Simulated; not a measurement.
# Relaxation around Sn on the B site in BAs

Sn on the B site in BAs, a crystal with space group F4̄3m: charge state −1, in a supercell of 54 atoms whose total spin moment was set to 2 μB. The atoms were relaxed with r²SCAN.

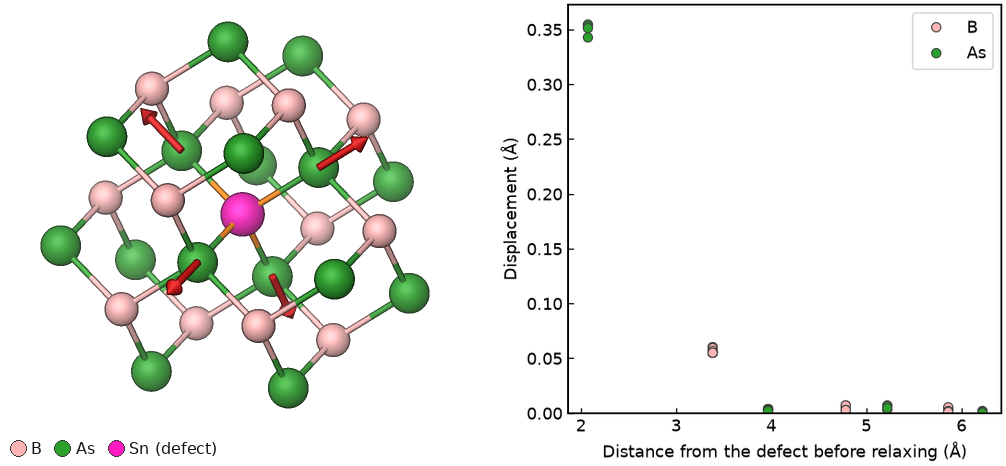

Left: the surroundings of the defect before relaxing, with arrows 4 times as long as the displacements. Right: how far each other atom moves.

The nearest neighbours of the Sn atom are four As. Their distance from it grows from 2.07 to 2.42 Å on average. The largest displacement of another atom is 0.35 Å; beyond 5.1 Å, half the shortest distance between a defect and its periodic image, no atom moves by more than 0.01 Å.

The run (relaxation of atoms, r2SCAN, spin-polarised, SnB26As27, 54 atoms, charge -1, k-mesh 2×2×2, cutoff 500 eV) took 18 min on 4 threads of Arm Neoverse V1, shared host.
